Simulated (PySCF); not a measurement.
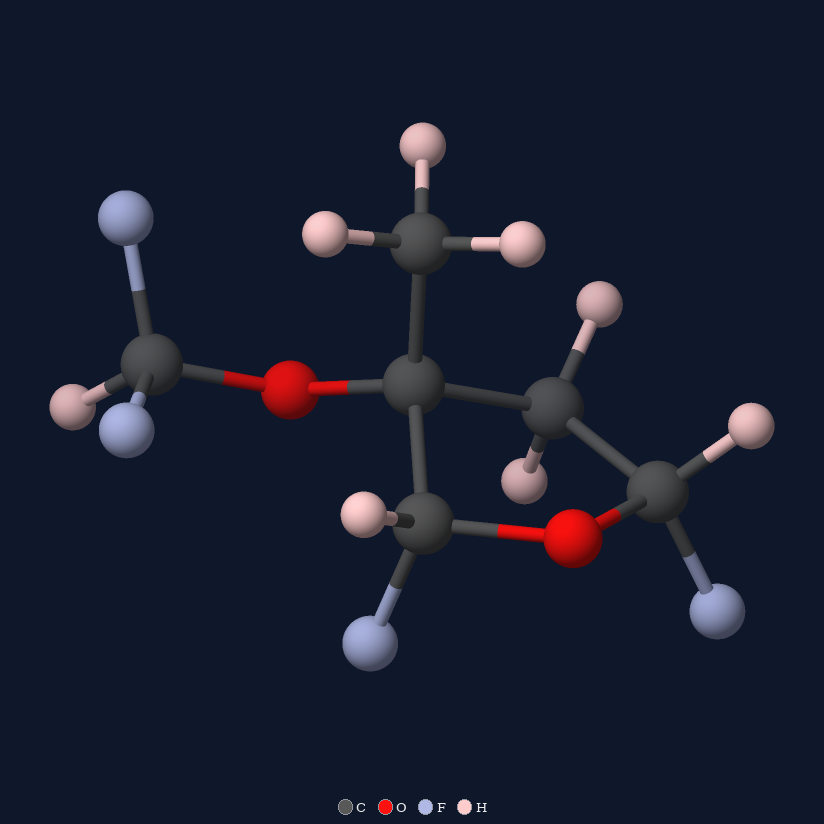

Every bond is drawn as one stick, whatever its order.

What does the picture show?

The molecule is C6H8F4O2. SMILES: `C[C@@]1(OC(F)F)C[C@H](F)O[C@@H]1F`. Independent rings (smallest set): 1 of 5 members. Among its groups: ether, C–F bond. This geometry has C1 symmetry. Coordination: 6 C tetrahedral; 2 O bent.

The parts below concern this one geometry. Atoms keep their numbers from picture to picture. The computed structure is the end point of a PBE0-D3(BJ)/def2-SVP optimisation. No frequency run is at hand to confirm it as a minimum.

### Geometry

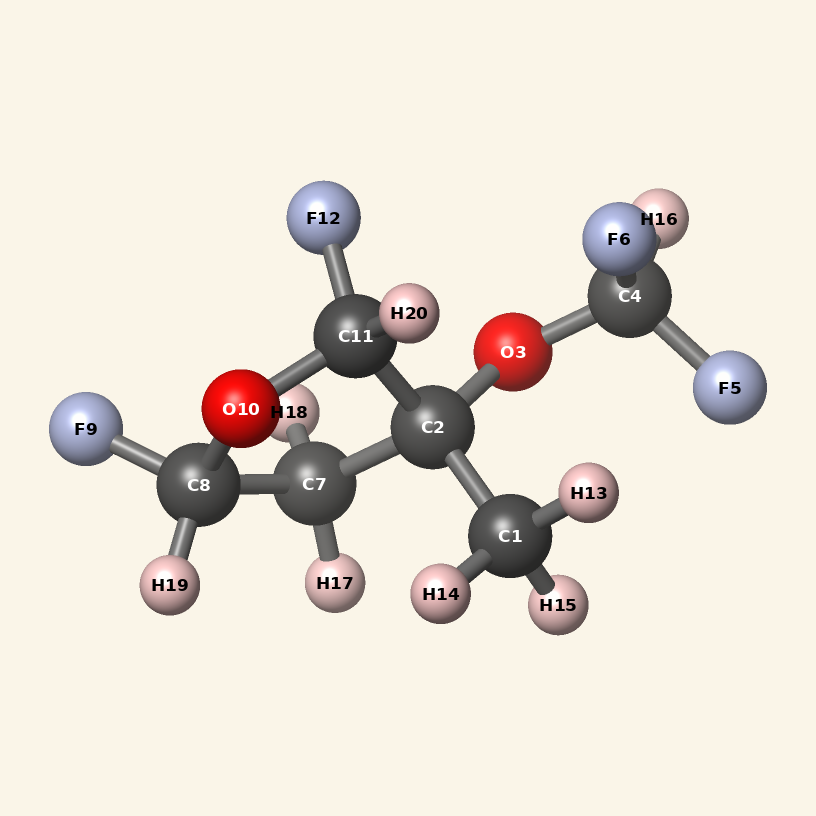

Numbered structure. No frequency run is at hand to confirm it as a minimum.

What are the angles C1–C2–O3, C2–C7–C8, C2–C7–H17, C2–C11–H20, O3–C4–H16, C7–C2–C11, C7–C8–F9, C7–C8–H19, C8–C7–H17, C8–C7–H18, C8–O10–C11, O10–C11–F12?

```csv
angle,degrees
C1–C2–O3,113.7
C2–C7–C8,104.0
C2–C7–H17,113.2
C2–C11–H20,115.2
O3–C4–H16,108.4
C7–C2–C11,99.7
C7–C8–F9,110.8
C7–C8–H19,115.0
C8–C7–H17,113.5
C8–C7–H18,108.2
C8–O10–C11,110.9
O10–C11–F12,111.0
```

### Ring current

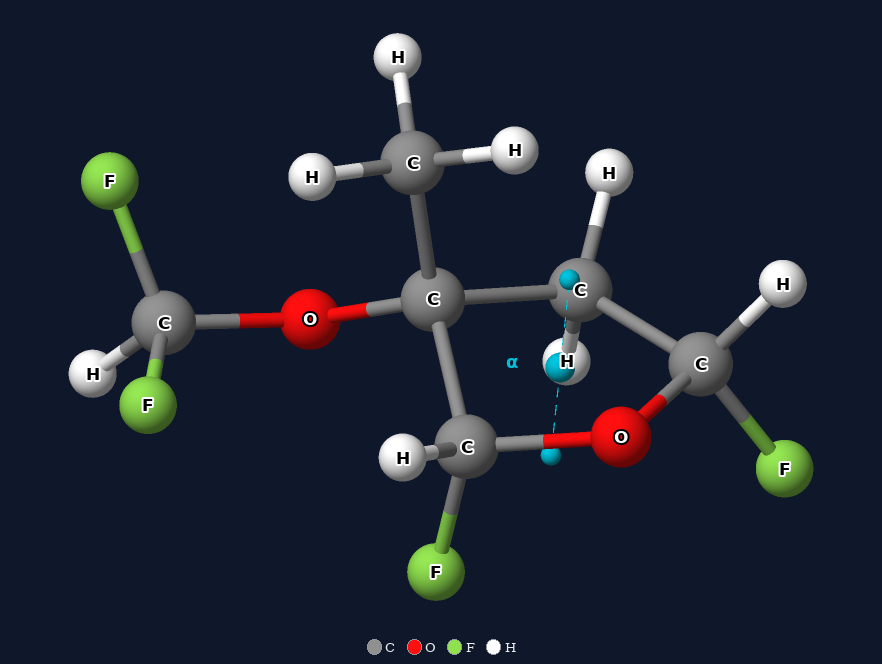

The small points mark where nucleus-independent chemical shifts (NICS) were computed: at the centre of each lettered ring and 1 Å above and below it. No frequency run is at hand to confirm it as a minimum. Level of theory: GIAO PBE0/pcSseg-1 NMR shielding, non-relativistic, IEF-PCM chloroform (PySCF 2.14.0).

Give NICS(0), NICS(1) and the out-of-plane component NICS(1)zz for each ring (means of the two sides).

```json
{"ring": "α", "members": "C4O", "NICS(0)": "−6.4", "NICS(1)": "−3.6", "NICS(1)zz": "−3.9"}
```

Values in ppm.

**What do the values say about the ring currents?**

Ring α: weak, as in a non-aromatic ring. NICS is one index among several.

### Dipole moment

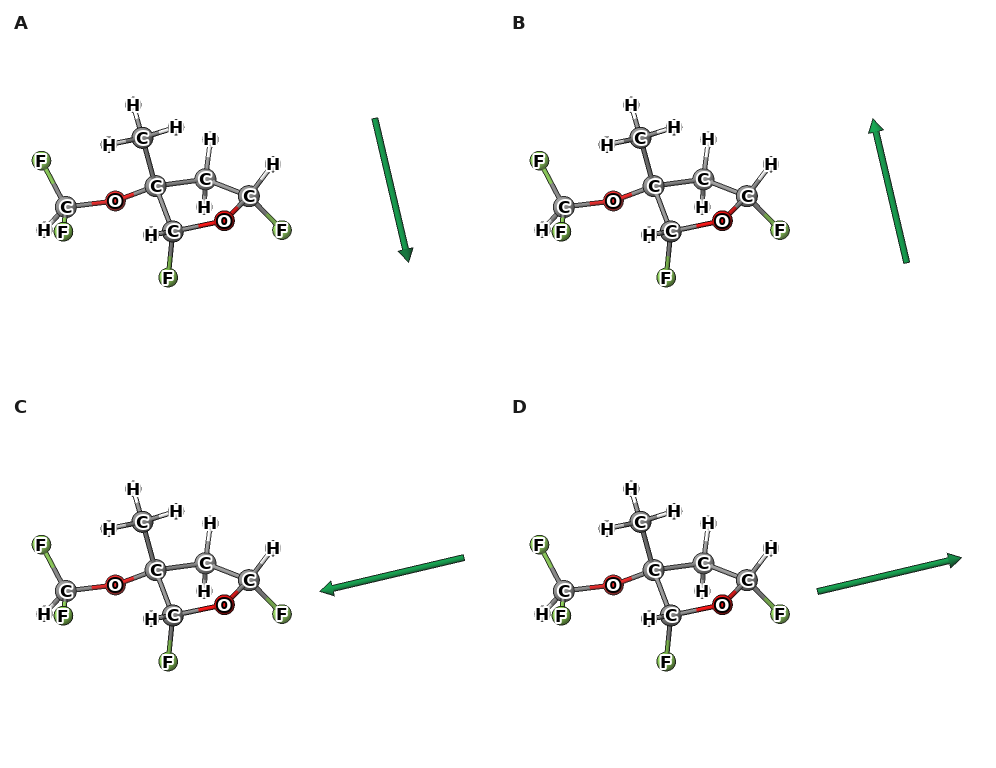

The same molecule four times, each with an arrow. No frequency run is at hand to confirm it as a minimum. Properties computed with PBE0/pcSseg-1 in methanol (IEF-PCM) (PySCF 2.14.0).

**Which arrow points along the dipole moment, from the negative to the positive end?**

B. The dipole moment is 3.58 D.

### Charges

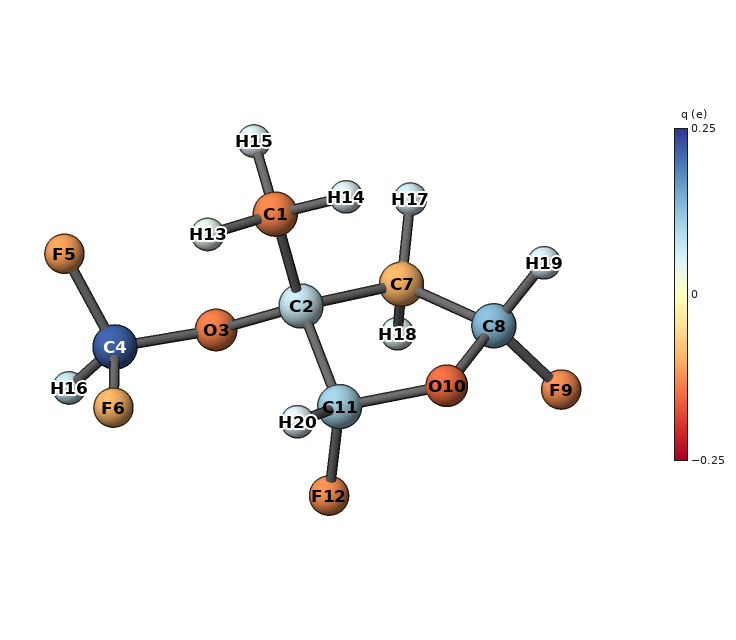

Atoms are coloured by their Hirshfeld charges. No frequency run is at hand to confirm it as a minimum. Level of theory: PBE0/pcSseg-1 in chloroform (IEF-PCM) (PySCF 2.14.0).

List the Hirshfeld charges.

```tsv
atom	value (e)
C1	−0.13
C2	0.07
O3	−0.13
C4	0.21
F5	−0.11
F6	−0.09
C7	−0.09
C8	0.13
F9	−0.12
O10	−0.15
C11	0.11
F12	−0.12
H13	0.04
H14	0.05
H15	0.05
H16	0.07
H17	0.06
H18	0.05
H19	0.06
H20	0.05
```

Wall times with 20 atoms in the input: PBE0/pcSseg-1 NMR shielding (2 runs), 57 to 60 s each; PBE0-D3(BJ)/def2-SVP geometry optimisation, 5.7 min. They ran on one thread of Arm Neoverse V2. This isn't a like-for-like benchmark. The hosts were shared with other jobs.
